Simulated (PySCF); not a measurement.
**C$_{7}$H$_{7}$N: excited-state calculation**

System: C$_{7}$H$_{7}$N, SMILES C#CC(=C)CCC#N.
Method: TDA PBE0/def2-SVPD, vertical, IEF-PCM acetone (non-equilibrium linear response), core orbitals frozen in the response (PySCF 2.14.0).

The geometry comes from this level: GFN2-xTB. It belongs to a series of runs on one base structure; here: solvent acetone; PBE0/def2-SVPD; 1 states, TDA.

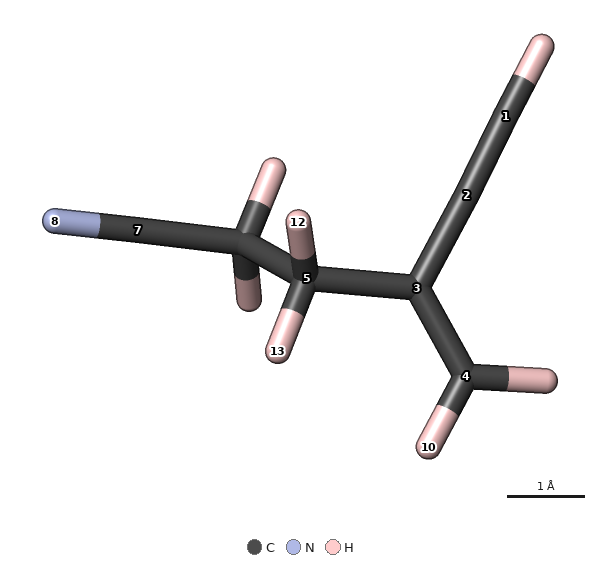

Figure 1. The structure as given in the input (stick view, seen at a tilt; atoms are numbered from 1 in the order of the input).

Input:
```
{"job": {"kind": "uv", "xc": "PBE0", "basis": "def2-SVPD", "solvent": "acetone", "nstates": 1, "ntriplets": 5, "tda": true}, "charge": 0, "multiplicity": 1}
C     -2.213328    -1.583438     0.852600
C     -1.615856    -0.592207     0.533493
C     -0.869119     0.556242     0.167606
C     -1.435620     1.572705    -0.476360
C      0.590034     0.520916     0.536596
C      1.311779    -0.578352    -0.262431
C      2.700640    -0.652378     0.107608
N      3.801697    -0.690974     0.412355
H     -2.755367    -2.439021     1.126227
H     -0.869737     2.444432    -0.758412
H     -2.481069     1.565534    -0.733105
H      0.693599     0.310734     1.604821
H      1.049069     1.489476     0.328965
H      1.246678    -0.367865    -1.334325
H      0.842185    -1.547814    -0.070000
```

The first line tells a small driver script what to run in PySCF; the rest is the geometry in Å.

Hardware: 1 CPU thread, shared host.

Launch command:
```bash
OMP_NUM_THREADS=1 python <driver script> task.json out
```

Output:
```
coarse grid: 13008 points
cycle   1  E = -324.8916648300  dE =  1.044e+00  |g| = 4.582e-01  |ddm| = 1.264e+01
cycle   2  E = -324.8240478795  dE =  6.762e-02  |g| = 7.307e-01  |ddm| = 2.828e+00
cycle   3  E = -324.9397384796  dE = -1.157e-01  |g| = 1.506e-01  |ddm| = 1.126e+00
cycle   4  E = -324.9450161856  dE = -5.278e-03  |g| = 2.491e-02  |ddm| = 3.181e-01
cycle   5  E = -324.9451491168  dE = -1.329e-04  |g| = 9.393e-03  |ddm| = 8.659e-02
cycle   6  E = -324.9451694223  dE = -2.031e-05  |g| = 2.406e-03  |ddm| = 1.924e-02
cycle   7  E = -324.9451708817  dE = -1.459e-06  |g| = 8.006e-04  |ddm| = 7.705e-03
final grid: 127056 points
cycle   8  E = -324.9932869201  dE = -3.943e-05  |g| = 6.119e-03  |ddm| = 2.088e-01
cycle   9  E = -324.9932880221  dE = -1.102e-06  |g| = 5.897e-03  |ddm| = 3.817e-02
cycle  10  E = -324.9932971012  dE = -9.079e-06  |g| = 8.023e-04  |ddm| = 1.373e-02
cycle  11  E = -324.9932972562  dE = -1.550e-07  |g| = 1.995e-04  |ddm| = 2.015e-03
cycle  12  E = -324.9932972635  dE = -7.326e-09  |g| = 1.067e-04  |ddm| = 5.730e-04
cycle  13  E = -324.9932972661  dE = -2.583e-09  |g| = 3.404e-05  |ddm| = 2.400e-04
cycle  14  E = -324.9932972664  dE = -2.532e-10  |g| = 1.007e-05  |ddm| = 6.332e-05
```

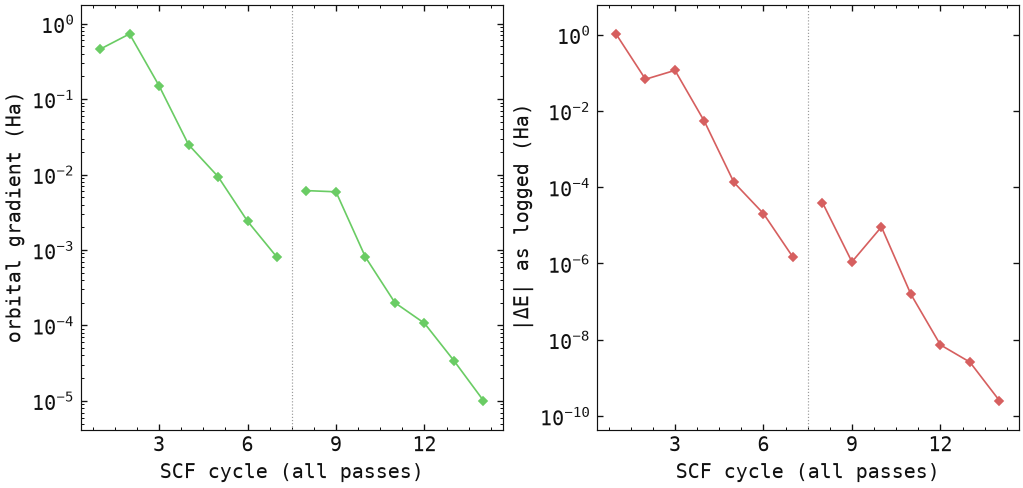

Figure 2. Convergence of the self-consistent field: orbital gradient and size of the energy change against the SCF cycle. The dotted line marks the change from a coarse to the final integration grid. The first 7 cycles use a coarse grid, the final grid takes over at cycle 8, and the field converges after 14 cycles in all.

```
converged SCF energy = -324.9932972664

Static polarisability (au): isotropic 114.255, principal 80.182 125.935 136.647

Singlet excitations
state   eV       nm        f      main configurations
  1   5.5942    221.6   0.00015   H-1->L 0.97

Triplet excitations (Tamm-Dancoff, eV): 3.5015 5.2058 5.5986 5.9863 6.0912
```

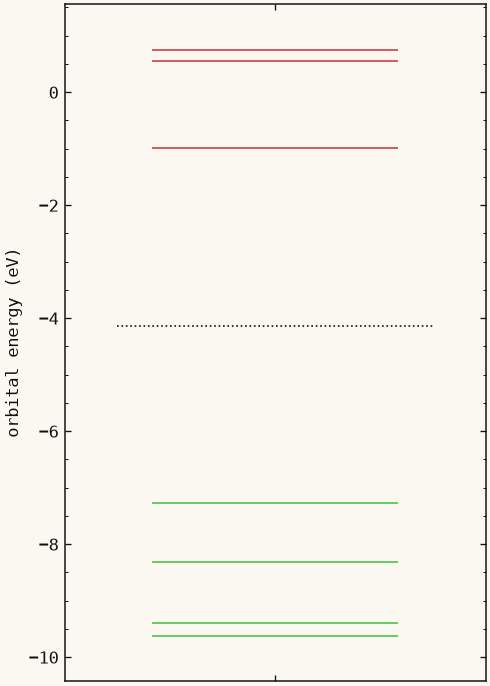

Figure 3. Orbital energies near the frontier; the dotted line parts filled from empty levels, and levels within 0.02 eV of each other stand side by side. Highest filled −7.28 eV, lowest empty −0.99 eV, 6.29 eV apart.

Key numbers:

- outcome: converged
- total energy: −324.993297 hartree
- HOMO: −7.28 eV
- LUMO: −0.99 eV
- dipole moment: 4.92 D
- mean polarisability: 114.25 a.u.
- lowest singlet excitation: 5.59 eV
- wall time: 21 s
- peak memory: 0.89 GiB

Notes:

Settings chosen away from the usual ones: solvent acetone; PBE0/def2-SVPD; 1 states, TDA.

Hardware: one thread of Intel Xeon 6975P-C. The machine was shared with other jobs.
